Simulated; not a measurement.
## C$_{3}$H$_{6}$FNSi: molecular dynamics

The run: molecular dynamics of C$_{3}$H$_{6}$FNSi, SMILES FC1=NCC[SiH2]1. Method and program: RKS BLYP/STO-3G.

One setting was made poor on purpose. It belongs to a series of runs on one base structure; here: dynamics from the start.

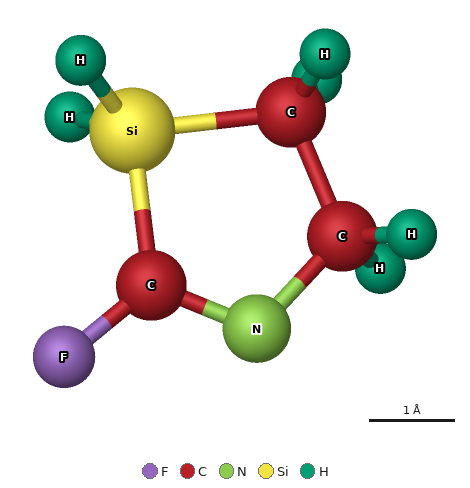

Fig. 1: The input geometry (ball-and-stick view, seen at a tilt).

Key numbers:

```csv
quantity,value
outcome,finished
mean temperature over the second half,120 K
trajectory,"40 steps, 80 fs"
ensemble,nvt_langevin
temperature in the input,200.0 K
time step,2.0 fs
potential energy (last step),−15099.9621 eV
mean-field energy (last step),−15099.9621 eV
largest force (length of the vector) (last step),2.099 eV/Å
hardware,"1 thread of Arm Neoverse V1, 24 GiB of memory available, shared host"
wall time,1.9 min
peak memory,0.094 GiB
```

Remarks:

A deliberately poor setting: time step. So short a trajectory is not equilibrated. The logged temperature at the start can lie below the typed one, since it is counted over all degrees of freedom. The mean temperature stays far from the 200 K of the thermostat over the second half: the run isn't equilibrated.

Input:
```yaml
crystal:
  periodic: [false, false, false]
  atoms:
    - { symbol: F, position_ang: [0.538338, -2.704781, 1.060859] }
    - { symbol: C, position_ang: [0.38345, -1.451775, 0.491871] }
    - { symbol: "N", position_ang: [1.32862, -1.051773, -0.379658] }
    - { symbol: C, position_ang: [0.969522, 0.364149, -0.923279] }
    - { symbol: C, position_ang: [-0.295798, 1.070006, -0.240669] }
    - { symbol: Si, position_ang: [-1.063674, -0.260267, 0.86327] }
    - { symbol: H, position_ang: [0.800238, 0.243234, -2.02029] }
    - { symbol: H, position_ang: [1.884487, 0.991325, -0.803385] }
    - { symbol: H, position_ang: [0.041262, 1.945742, 0.346411] }
    - { symbol: H, position_ang: [-0.9852, 1.440721, -1.023436] }
    - { symbol: H, position_ang: [-2.352258, -0.755018, 0.394201] }
    - { symbol: H, position_ang: [-1.171887, 0.113338, 2.268106] }
basis:
  gaussian: { orbitals: STO-3G }
hamiltonian:
  xc: blyp
md:
  timestep: 2.0
  n_steps: 40
  ensemble: nvt_langevin
  temperature: 200.0
  initial_velocities: maxwell_boltzmann
  seed: 213942
  friction: 0.005
```

Launch command:
```bash
dft run input.yaml --threads 1 --pin off --max-ram 2048MiB --backend cpu --events-out ev --progress --plain --runs-dir out
```

The program's output:
```
Engine: dft, aarch64-unknown-linux-gnu
Functional definition: BLYP
  parameter beta = 0.0042
  parameter a = 0.04918
  parameter b = 0.132
  parameter c = 0.2533
  parameter d = 0.349
  exchange = b88_x(beta = beta)
  correlation = lyp_c(a = a, b = b, c = c, d = d)
592 factors; integrals over basis functions are off by at most 1.6e-5 eV
mean field evaluation 1: about -15096.6103 eV, gradient 3.4e1 eV
mean field evaluation 2: about -15070.6855 eV, gradient 9.9e1 eV
mean field evaluation 4: about -15100.2318 eV, gradient 6.4e0 eV
mean field evaluation 8: about -15100.2002 eV, gradient 1.5e-1 eV
mean field evaluation 16: about -15100.2003 eV, gradient 1.0e-5 eV
mean field -15100.20028096 eV, -554.9221250420 hartree, gradient 1.0e-5 eV, S^2 0.000000; 0 other end points of the search recorded, 0 dependent functions left out
the calculation of the forces begins
reference -15100.20052557 eV, -554.9221340310 hartree; 27, 27 occupied and 13, 13 virtual orbitals, 592 factors
md step     0: t =     0.00 fs  T =   183.3 K  F+E_penalty+E_count = -15100.20028096 eV  E_kin = 0.284372 eV  (25 SCF iters)
these checks for a lower state are left out or cut short: starts, cluster_reference, orbital_swaps, neighbouring_geometries, increment
592 factors; integrals over basis functions are off by at most 1.5e-5 eV
mean field -15100.08374987 eV, -554.9178426035 hartree, gradient 2.7e-5 eV, S^2 0.000000; 0 other end points of the search recorded, 0 dependent functions left out
[... from here on the field's lines of each further geometry are left out, up to the last ...]
md step     1: t =     2.00 fs  T =   118.6 K  F+E_penalty+E_count = -15100.08374987 eV  E_kin = 0.183919 eV  (27 SCF iters)
md step     2: t =     4.00 fs  T =    97.7 K  F+E_penalty+E_count = -15100.03816224 eV  E_kin = 0.151479 eV  (27 SCF iters)
md step     3: t =     6.00 fs  T =   104.3 K  F+E_penalty+E_count = -15100.03884638 eV  E_kin = 0.161786 eV  (28 SCF iters)
md step     4: t =     8.00 fs  T =    92.6 K  F+E_penalty+E_count = -15100.00174273 eV  E_kin = 0.143614 eV  (29 SCF iters)
md step     5: t =    10.00 fs  T =   128.9 K  F+E_penalty+E_count = -15100.05491572 eV  E_kin = 0.199931 eV  (29 SCF iters)
md step     6: t =    12.00 fs  T =   141.9 K  F+E_penalty+E_count = -15100.07856565 eV  E_kin = 0.220091 eV  (29 SCF iters)
md step     7: t =    14.00 fs  T =   125.1 K  F+E_penalty+E_count = -15100.04964356 eV  E_kin = 0.194074 eV  (29 SCF iters)
md step     8: t =    16.00 fs  T =    96.2 K  F+E_penalty+E_count = -15099.99075603 eV  E_kin = 0.149226 eV  (30 SCF iters)
md step     9: t =    18.00 fs  T =   124.9 K  F+E_penalty+E_count = -15100.05610162 eV  E_kin = 0.193735 eV  (30 SCF iters)
md step    10: t =    20.00 fs  T =   132.5 K  F+E_penalty+E_count = -15100.05854437 eV  E_kin = 0.205461 eV  (30 SCF iters)
md step    11: t =    22.00 fs  T =   119.5 K  F+E_penalty+E_count = -15099.99412488 eV  E_kin = 0.185319 eV  (28 SCF iters)
md step    12: t =    24.00 fs  T =   165.9 K  F+E_penalty+E_count = -15100.08306013 eV  E_kin = 0.257350 eV  (28 SCF iters)
md step    13: t =    26.00 fs  T =   145.9 K  F+E_penalty+E_count = -15100.04506207 eV  E_kin = 0.226329 eV  (29 SCF iters)
md step    14: t =    28.00 fs  T =   118.2 K  F+E_penalty+E_count = -15099.99198697 eV  E_kin = 0.183356 eV  (28 SCF iters)
md step    15: t =    30.00 fs  T =   129.3 K  F+E_penalty+E_count = -15100.02583253 eV  E_kin = 0.200622 eV  (28 SCF iters)
md step    16: t =    32.00 fs  T =   120.0 K  F+E_penalty+E_count = -15100.01165682 eV  E_kin = 0.186095 eV  (28 SCF iters)
md step    17: t =    34.00 fs  T =   107.6 K  F+E_penalty+E_count = -15099.98017571 eV  E_kin = 0.166893 eV  (26 SCF iters)
md step    18: t =    36.00 fs  T =   106.0 K  F+E_penalty+E_count = -15099.97859637 eV  E_kin = 0.164373 eV  (27 SCF iters)
md step    19: t =    38.00 fs  T =   169.8 K  F+E_penalty+E_count = -15100.09250030 eV  E_kin = 0.263373 eV  (28 SCF iters)
md step    20: t =    40.00 fs  T =   122.8 K  F+E_penalty+E_count = -15100.01955885 eV  E_kin = 0.190474 eV  (29 SCF iters)
md step    21: t =    42.00 fs  T =   114.5 K  F+E_penalty+E_count = -15100.02693682 eV  E_kin = 0.177572 eV  (29 SCF iters)
md step    22: t =    44.00 fs  T =   145.6 K  F+E_penalty+E_count = -15100.08311827 eV  E_kin = 0.225846 eV  (30 SCF iters)
md step    23: t =    46.00 fs  T =   108.3 K  F+E_penalty+E_count = -15099.99653790 eV  E_kin = 0.167914 eV  (30 SCF iters)
md step    24: t =    48.00 fs  T =   109.6 K  F+E_penalty+E_count = -15100.00558161 eV  E_kin = 0.170050 eV  (29 SCF iters)
md step    25: t =    50.00 fs  T =   170.3 K  F+E_penalty+E_count = -15100.09465668 eV  E_kin = 0.264142 eV  (28 SCF iters)
md step    26: t =    52.00 fs  T =   157.7 K  F+E_penalty+E_count = -15100.09595481 eV  E_kin = 0.244578 eV  (27 SCF iters)
md step    27: t =    54.00 fs  T =   102.9 K  F+E_penalty+E_count = -15099.98230216 eV  E_kin = 0.159623 eV  (28 SCF iters)
md step    28: t =    56.00 fs  T =   121.4 K  F+E_penalty+E_count = -15100.03438617 eV  E_kin = 0.188286 eV  (27 SCF iters)
md step    29: t =    58.00 fs  T =   133.1 K  F+E_penalty+E_count = -15100.03055052 eV  E_kin = 0.206463 eV  (29 SCF iters)
md step    30: t =    60.00 fs  T =   105.9 K  F+E_penalty+E_count = -15099.97412075 eV  E_kin = 0.164187 eV  (29 SCF iters)
md step    31: t =    62.00 fs  T =   138.4 K  F+E_penalty+E_count = -15100.05736124 eV  E_kin = 0.214617 eV  (28 SCF iters)
md step    32: t =    64.00 fs  T =   133.5 K  F+E_penalty+E_count = -15100.04977831 eV  E_kin = 0.207121 eV  (29 SCF iters)
md step    33: t =    66.00 fs  T =    70.9 K  F+E_penalty+E_count = -15099.93199798 eV  E_kin = 0.109932 eV  (29 SCF iters)
md step    34: t =    68.00 fs  T =   120.6 K  F+E_penalty+E_count = -15100.01080766 eV  E_kin = 0.187082 eV  (29 SCF iters)
md step    35: t =    70.00 fs  T =   138.0 K  F+E_penalty+E_count = -15100.04125495 eV  E_kin = 0.213980 eV  (29 SCF iters)
md step    36: t =    72.00 fs  T =   122.5 K  F+E_penalty+E_count = -15100.02337260 eV  E_kin = 0.190002 eV  (27 SCF iters)
md step    37: t =    74.00 fs  T =   115.9 K  F+E_penalty+E_count = -15100.01676887 eV  E_kin = 0.179796 eV  (29 SCF iters)
md step    38: t =    76.00 fs  T =   114.0 K  F+E_penalty+E_count = -15100.03122829 eV  E_kin = 0.176857 eV  (28 SCF iters)
md step    39: t =    78.00 fs  T =    79.9 K  F+E_penalty+E_count = -15099.95414497 eV  E_kin = 0.123857 eV  (28 SCF iters)
the calculation of the forces begins
reference -15099.96207376 eV, -554.9133710889 hartree; 27, 27 occupied and 13, 13 virtual orbitals, 592 factors
592 factors; integrals over basis functions are off by at most 1.7e-5 eV
mean field evaluation 352: about -15099.9618 eV, gradient 2.2e-5 eV
mean field -15099.96183036 eV, -554.9133621442 hartree, gradient 2.6e-5 eV, S^2 0.000000; 1 other end points of the search recorded, 0 dependent functions left out
the calculation of the forces begins
reference -15099.96207376 eV, -554.9133710889 hartree; 27, 27 occupied and 13, 13 virtual orbitals, 592 factors
md step    40: t =    80.00 fs  T =    89.7 K  F+E_penalty+E_count = -15099.96183036 eV  E_kin = 0.139103 eV  (26 SCF iters)
```

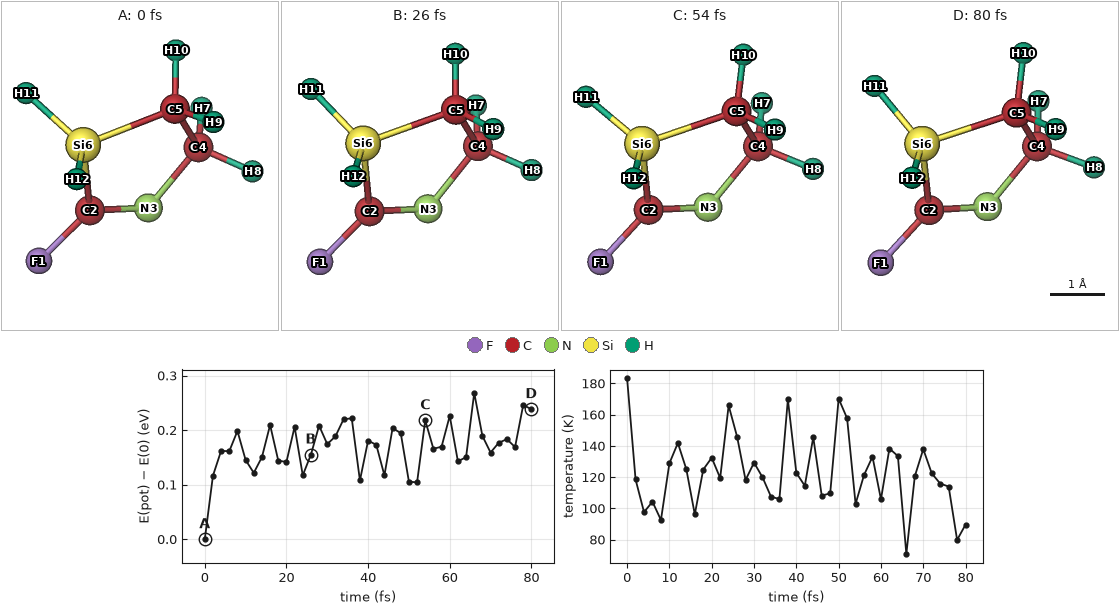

Fig. 2: Frames of the molecular dynamics (ball-and-stick, seen at a tilt) above the curves, on which the letters mark them. The trajectory kept here has 41 frames over 80 fs. The temperature starts at 183 K, ranges from 71 to 183 K and averages 120 K over the second half. The potential energy ends 0.238 eV above its first value. After an unweighted best fit of the last frame on the first, the root-mean-square displacement is 0.11 Å, and F1 has moved furthest (0.18 Å).

```
Total energy: -15099.96207376 eV, -554.9133710889 hartree
Atom 0 at     0.560670    -2.734225     0.857120 Å, force     0.340236    -1.269532     0.152476 eV/Å
Atom 1 at     0.434198    -1.492464     0.325599 Å, force    -1.629724     1.266043     0.382183 eV/Å
Atom 2 at     1.429430    -0.943681    -0.355917 Å, force     1.113972     0.364529    -0.631893 eV/Å
Atom 3 at     1.078734     0.522243    -0.730991 Å, force     0.653044     1.002868    -0.274471 eV/Å
Atom 4 at    -0.207757     1.137650    -0.017659 Å, force    -0.181924     1.227213     0.180637 eV/Å
Atom 5 at    -1.102541    -0.373248     0.682752 Å, force     1.366808     0.415869    -0.938741 eV/Å
Atom 6 at     0.899068     0.617096    -1.828941 Å, force     0.143637    -0.542200    -0.142668 eV/Å
Atom 7 at     2.007464     1.160955    -0.554249 Å, force    -0.629759    -0.612623     0.161858 eV/Å
Atom 8 at     0.082597     1.913877     0.754274 Å, force    -0.060197    -0.848318    -0.354180 eV/Å
Atom 9 at    -0.793751     1.727201    -0.781057 Å, force     0.219222    -0.610722     0.427326 eV/Å
Atom 10 at    -2.275085    -0.628376    -0.068722 Å, force    -0.903039    -0.464148    -0.489801 eV/Å
Atom 11 at    -1.389624    -0.275119     2.048490 Å, force    -0.432276     0.071023     1.527275 eV/Å
Dipole moment:    -0.420825     0.182809     0.114808 e Å
```

Trajectory as extended XYZ (Å, eV, eV/Å), 9 of the 41 frames kept, from step=0 to step=40:
```
12
Properties=species:S:1:pos:R:3:forces:R:3 step=0 time_fs=0.0 energy=-15100.20028 temperature=183.3
F     0.5383   -2.7048    1.0609    0.0009   0.0046  -0.0013
C     0.3834   -1.4518    0.4919   -0.0041   0.0042  -0.0029
N     1.3286   -1.0518   -0.3797   -0.0098  -0.0041   0.0061
C     0.9695    0.3641   -0.9233   -0.0046   0.0103   0.0015
C    -0.2958    1.0700   -0.2407    0.0027  -0.0116  -0.0041
Si   -1.0637   -0.2603    0.8633    0.0134  -0.0048  -0.0066
H     0.8002    0.2432   -2.0203   -0.0006  -0.0039  -0.0062
H     1.8845    0.9913   -0.8034    0.0046   0.0020   0.0047
H     0.0413    1.9457    0.3464    0.0032   0.0079   0.0023
H    -0.9852    1.4407   -1.0234    0.0003  -0.0029   0.0034
H    -2.3523   -0.7550    0.3942   -0.0058  -0.0034  -0.0002
H    -1.1719    0.1133    2.2681   -0.0002   0.0018   0.0032
12
Properties=species:S:1:pos:R:3:forces:R:3 step=5 time_fs=10.0 energy=-15100.05492 temperature=128.9
F     0.5505   -2.7262    1.0439    0.0324  -0.4031   0.0979
C     0.3742   -1.4864    0.4816   -0.1779   1.5182  -0.1204
N     1.3352   -1.0269   -0.3459    0.3412  -0.2970  -0.1506
C     0.9998    0.3894   -0.9030   -0.4162  -0.1021   0.0323
C    -0.2690    1.0975   -0.2333   -0.4733  -0.3196  -0.1252
Si   -1.0923   -0.2702    0.8531   -0.6669  -0.5031  -0.5809
H     0.7963    0.2812   -1.9961    0.1664  -0.2013  -0.0194
H     1.9090    1.0384   -0.8101   -0.0726  -0.2712   0.1107
H     0.1002    1.9513    0.3533   -0.1088   0.2102   0.3721
H    -0.9236    1.5170   -1.0423    0.1707  -0.2901   0.4494
H    -2.3783   -0.8733    0.2960    1.0752   0.7630   0.4970
H    -1.2928    0.0794    2.2818    0.1297  -0.1039  -0.5630
12
Properties=species:S:1:pos:R:3:forces:R:3 step=10 time_fs=20.0 energy=-15100.05854 temperature=132.5
F     0.5591   -2.7547    1.0115   -0.5137   1.6132  -0.4871
C     0.3611   -1.4395    0.4778    0.9654  -1.8142   0.5043
N     1.3635   -1.0208   -0.3242   -0.4845   0.1339   0.1689
C     1.0090    0.4015   -0.8788    0.2764  -0.2437   0.0364
C    -0.2524    1.1093   -0.1892   -0.8910  -0.2600  -0.6319
Si   -1.1025   -0.2766    0.8227   -0.9799  -0.1315  -0.5648
H     0.8816    0.2293   -1.9861   -0.2077   0.3607   0.3816
H     1.9340    1.0061   -0.7440    0.0359   0.1604  -0.0570
H     0.0307    1.9358    0.4873    0.3446   0.1165  -0.1302
H    -0.9153    1.5371   -0.9972    0.3864  -0.2413   0.6323
H    -2.3820   -0.7772    0.1958    0.9203   0.3689   0.4903
H    -1.3543    0.0353    2.2410    0.1481  -0.0628  -0.3428
12
Properties=species:S:1:pos:R:3:forces:R:3 step=15 time_fs=30.0 energy=-15100.02583 temperature=129.3
F     0.5511   -2.7289    0.9599    0.0378  -1.7134   0.9069
C     0.4017   -1.4759    0.4984   -0.6542   2.1415  -1.1444
N     1.3804   -1.0187   -0.3122    0.0149   0.3243  -0.3063
C     1.0214    0.4125   -0.8458   -0.3422  -0.1063  -0.0761
C    -0.2533    1.0925   -0.1464   -0.1875   1.0010  -0.7663
Si   -1.1145   -0.2762    0.7855    1.2887  -0.5759   0.0604
H     0.8216    0.3546   -1.9512    0.2761  -0.2796   0.2609
H     1.9308    1.0449   -0.7029   -0.0428  -0.0462  -0.0454
H     0.1447    1.9013    0.5080   -0.4169  -0.0960  -0.0611
H    -0.9534    1.5616   -0.9219    0.9941  -0.3931   0.7951
H    -2.3333   -0.6362    0.1501   -0.7876  -0.4380  -0.3732
H    -1.3454   -0.0215    2.1704   -0.1803   0.1816   0.7494
12
Properties=species:S:1:pos:R:3:forces:R:3 step=20 time_fs=40.0 energy=-15100.01956 temperature=122.8
F     0.5523   -2.7444    0.9338   -0.3152   0.7972  -0.0842
C     0.3964   -1.4289    0.4564   -0.0303  -1.7348   0.2670
N     1.3912   -0.9987   -0.3286    0.0674   0.3633   0.1926
C     1.0267    0.4267   -0.8077    0.7631   0.3316  -1.0053
C    -0.2339    1.1055   -0.1241   -0.7531   1.2278  -0.7678
Si   -1.1140   -0.3050    0.7540    1.7042   0.6149   0.5938
H     0.9071    0.3046   -1.9218   -0.3094   0.2303   0.3069
H     1.9410    1.0607   -0.6985   -0.0312  -0.0383   0.1900
H     0.0785    1.8997    0.6004    0.0948  -0.3771  -0.2700
H    -0.8586    1.6477   -0.9172    0.6287  -0.7358   0.8599
H    -2.3043   -0.6584    0.1340   -1.6135  -0.7252  -0.8099
H    -1.3214   -0.0370    2.1485   -0.2055   0.0461   0.5270
12
Properties=species:S:1:pos:R:3:forces:R:3 step=25 time_fs=50.0 energy=-15100.09466 temperature=170.3
F     0.5520   -2.7348    0.9141   -0.0675  -0.1671   0.0497
C     0.3833   -1.4601    0.4139    0.6832   0.3522  -0.4362
N     1.4044   -0.9630   -0.3325   -0.2663  -0.7197   0.3038
C     1.0654    0.4594   -0.8070   -0.3072   0.5724   0.2902
C    -0.2177    1.1233   -0.1153   -0.6606   0.5884  -0.6750
Si   -1.1100   -0.3293    0.7318   -0.7037   0.0873   0.4292
H     0.8800    0.4378   -1.9071    0.3671  -0.1068  -0.0712
H     1.9612    1.0926   -0.5828   -0.0286  -0.1202  -0.3435
H     0.1377    1.8581    0.6488   -0.2992  -0.1234  -0.3114
H    -0.8161    1.6800   -0.9235    0.6151  -0.6036   1.1795
H    -2.3661   -0.8369    0.1102    0.6070   0.3475   0.2085
H    -1.3498   -0.0936    2.1796    0.0609  -0.1070  -0.6234
12
Properties=species:S:1:pos:R:3:forces:R:3 step=30 time_fs=60.0 energy=-15099.97412 temperature=105.9
F     0.5559   -2.7305    0.9016    0.0528  -0.4057  -0.1177
C     0.3930   -1.4801    0.3424   -0.7558   0.4638   0.8269
N     1.4130   -0.9587   -0.3306    0.8641   0.4576  -0.8533
C     1.0860    0.5132   -0.8019    0.5718  -0.3944   0.2590
C    -0.2031    1.1226   -0.0898   -1.1314   1.4094  -0.4526
Si   -1.1058   -0.3425    0.7191   -1.2607  -0.7797   0.2157
H     1.0383    0.4951   -1.9230   -0.3787  -0.0488   0.2045
H     2.0163    1.1063   -0.5677   -0.4290  -0.1293   0.0931
H     0.1033    1.9005    0.6674   -0.0853  -0.6113  -0.3605
H    -0.8943    1.6816   -0.8161    0.9722  -0.6990   0.5578
H    -2.3848   -0.8586    0.0372    1.3168   0.7508   0.6009
H    -1.4031   -0.1967    2.1873    0.2633  -0.0134  -0.9739
12
Properties=species:S:1:pos:R:3:forces:R:3 step=35 time_fs=70.0 energy=-15100.04126 temperature=138.0
F     0.5618   -2.7408    0.8874   -0.2510   0.7017  -0.6481
C     0.3713   -1.4666    0.3170    1.8361  -0.8637   0.2846
N     1.4498   -0.9488   -0.3586   -1.1578  -0.2676   0.7157
C     1.0939    0.5248   -0.7643    0.2298   0.0487   0.0289
C    -0.2124    1.1352   -0.0578   -0.0624   0.4555  -0.0861
Si   -1.0986   -0.3663    0.7054   -1.1037   0.6602  -0.6647
H     0.9675    0.4914   -1.8771    0.1064   0.2699   0.1162
H     2.0032    1.1503   -0.5088   -0.4481  -0.3605  -0.3326
H     0.1312    1.8670    0.7345   -0.4913  -0.3571  -0.7311
H    -0.8525    1.6531   -0.8398    0.6184  -0.1796   0.8452
H    -2.3387   -0.6762   -0.0699    0.6629  -0.0133   0.5053
H    -1.4257   -0.2236    2.1215    0.0608  -0.0942  -0.0332
12
Properties=species:S:1:pos:R:3:forces:R:3 step=40 time_fs=80.0 energy=-15099.96183 temperature=89.7
F     0.5607   -2.7342    0.8571    0.3402  -1.2695   0.1525
C     0.4342   -1.4925    0.3256   -1.6297   1.2660   0.3822
N     1.4294   -0.9437   -0.3559    1.1140   0.3645  -0.6319
C     1.0787    0.5222   -0.7310    0.6530   1.0029  -0.2745
C    -0.2078    1.1376   -0.0177   -0.1819   1.2272   0.1806
Si   -1.1025   -0.3732    0.6828    1.3668   0.4159  -0.9387
H     0.8991    0.6171   -1.8289    0.1436  -0.5422  -0.1427
H     2.0075    1.1610   -0.5542   -0.6298  -0.6126   0.1619
H     0.0826    1.9139    0.7543   -0.0602  -0.8483  -0.3542
H    -0.7938    1.7272   -0.7811    0.2192  -0.6107   0.4273
H    -2.2751   -0.6284   -0.0687   -0.9030  -0.4641  -0.4898
H    -1.3896   -0.2751    2.0485   -0.4323   0.0710   1.5273
```
